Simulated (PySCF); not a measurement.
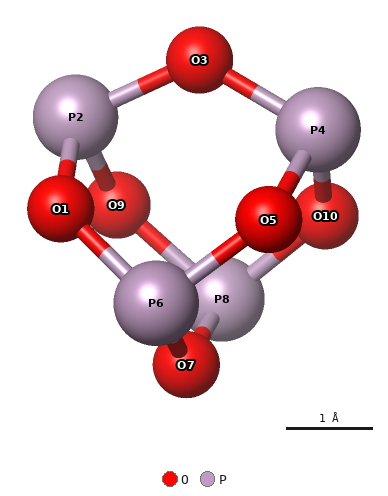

The input geometry (ball-and-stick view, seen at a tilt; atoms are numbered from 1 in the order of the input).

# Excited-state calculation of P$_{4}$O$_{6}$

- system: P$_{4}$O$_{6}$ (phosphorus(iii) oxide), SMILES O1P2OP3OP1OP(O2)O3
- method: TDDFT LC-wPBE/6-311G**, vertical, gas phase, core orbitals frozen in the response (PySCF 2.14.0)

The run did not end well. The geometry comes from this level: GFN2-xTB.

**The input**
```
{"job": {"kind": "uv", "xc": "LC-wPBE", "basis": "6-311G**", "nstates": 1, "ntriplets": 5, "tda": false, "max_iter": 1, "scf": {"max_cycle": 99}}, "charge": 0, "multiplicity": 1}
O      1.230188    -1.268047    -0.200046
P      1.406918    -0.258398     1.083033
O      1.280706     1.190781     0.320762
P      0.087479     1.646923    -0.711119
O      0.099016     0.366086    -1.739119
P      0.028361    -1.219680    -1.318142
O     -1.279525    -1.189496    -0.325185
P     -1.519061    -0.167114     0.937351
O     -0.096792    -0.365583     1.734063
O     -1.228409     1.269182     0.195872
```

The first line tells a small driver script what to run in PySCF; the rest is the geometry in Å.

Launch command:
```bash
OMP_NUM_THREADS=1 python <driver script> task.json out
```

**Log**
```
final grid: 114952 points
cycle   1  E = -1816.0451455005  dE =  3.091e+00  |g| = 1.513e+00  |ddm| = 3.655e+00
cycle   2  E = -1816.1290779148  dE = -8.393e-02  |g| = 1.398e+00  |ddm| = 1.503e+00
cycle   3  E = -1816.4167199381  dE = -2.876e-01  |g| = 9.796e-02  |ddm| = 6.852e-01
cycle   4  E = -1816.4187577817  dE = -2.038e-03  |g| = 2.424e-02  |ddm| = 1.093e-01
cycle   5  E = -1816.4190002560  dE = -2.425e-04  |g| = 4.090e-03  |ddm| = 4.315e-02
cycle   6  E = -1816.4190138780  dE = -1.362e-05  |g| = 1.223e-03  |ddm| = 1.380e-02
cycle   7  E = -1816.4190149824  dE = -1.104e-06  |g| = 3.139e-04  |ddm| = 4.499e-03
cycle   8  E = -1816.4190150605  dE = -7.807e-08  |g| = 9.791e-05  |ddm| = 1.149e-03
cycle   9  E = -1816.4190150626  dE = -2.043e-09  |g| = 5.574e-05  |ddm| = 1.274e-04
cycle  10  E = -1816.4190150633  dE = -7.203e-10  |g| = 5.216e-06  |ddm| = 7.101e-05
converged SCF energy = -1816.4190150633

Static polarisability (au): isotropic 78.106, principal 78.104 78.107 78.108

Singlet excitations
state   eV       nm        f      main configurations
  1   7.0143    176.8   0.00069   H-2->L 0.33, H->L+1 0.21, H-1->L+1 0.12

Triplet excitations (Tamm-Dancoff, eV): 5.3426 5.3427 5.3429 5.4150 5.4153
```

**Outcome**

| quantity | value |
| --- | --- |
| outcome | not converged |
| total energy | −1816.419015 hartree |
| HOMO | −11.01 eV |
| LUMO | 0.86 eV |
| dipole moment | 0.00 D |
| mean polarisability | 78.11 a.u. |
| lowest singlet excitation | 7.01 eV |
| hardware | 1 CPU thread, shared host |
| wall time | 56 s |
| peak memory | 0.92 GiB |

**Diagnosis**

Some settings of this run were drawn to be unusual or wrong. The run did not converge. At least one of its steps failed, so the values that rest on that step are not results. Checks after the run noted: response equations did not converge.

Hardware used: one thread of Arm Neoverse V1. The machine was shared with other jobs.
